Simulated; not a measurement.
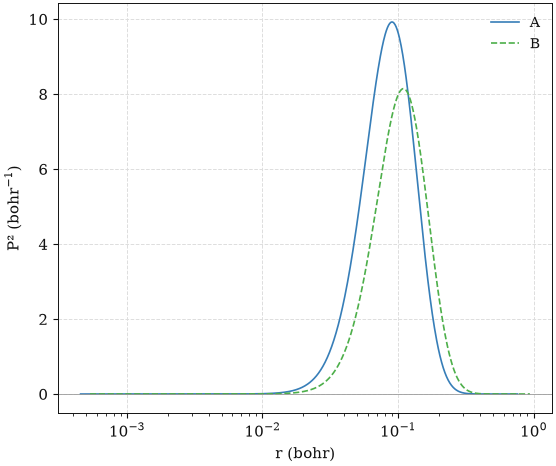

Two nuclei with the same 37 electrons, [Kr] 4d1 (high spin), were computed: Ds⁷³⁺; Pu⁵⁷⁺. The calculation used the in-house radial solver at this level: scalar-relativistic Kohn-Sham, LDA (Slater exchange, Perdew-Wang correlation), spin-polarised, spherical densities, point nucleus.

The plot shows P² of the 3d down orbital in both runs (large components where relativistic).

### Which curve belongs to which run?

A is Ds⁷³⁺ (⟨r⟩ = 0.108 bohr, eigenvalue −10.66 keV); B is Pu⁵⁷⁺ (⟨r⟩ = 0.132 bohr, eigenvalue −6912 eV). The larger nuclear charge pulls the orbital in.

Cost: of two timed runs behind this, the shorter needed 0.3 s of wall time and the longer 0.31 s, on one thread (processor not recorded).
